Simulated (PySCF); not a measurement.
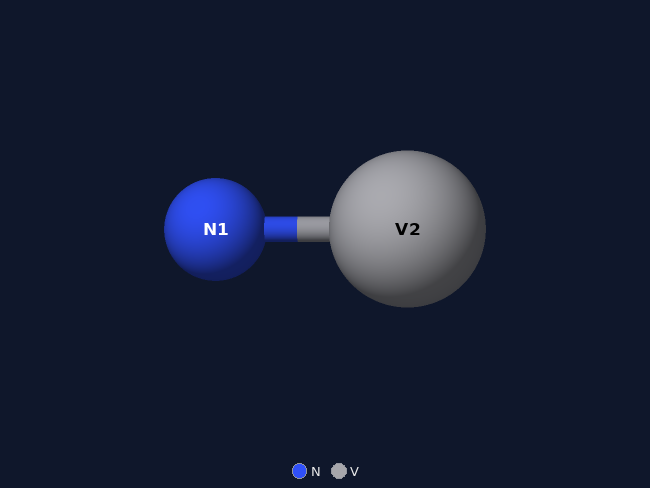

Charge 0, triplet. Computed geometry: PBE0-D3(BJ)/def2-SVP optimisation. No frequency run is at hand to confirm it as a minimum. Other spin states may lie lower. Method: UKS CAM-B3LYP, IGLO-III on N, def2-TZVP-core on V, non-relativistic (PySCF 2.14.0).

Give the isotropic hyperfine couplings (Fermi-contact term alone) of N1, V2.

```json
{"atom": "N1", "isotope": "14N", "a_iso (MHz)": "5.1"}
{"atom": "V2", "isotope": "51V", "a_iso (MHz)": "1429.0"}
```

The run warned: orbitally degenerate or nearly so: second-order g, spin-orbit hyperfine and D do not apply.

The PySCF run behind this (2 atoms in its input) took 43 s of wall time on one thread of Intel Xeon 6975P-C, with a peak memory of 0.53 GiB. The host was shared with other jobs.
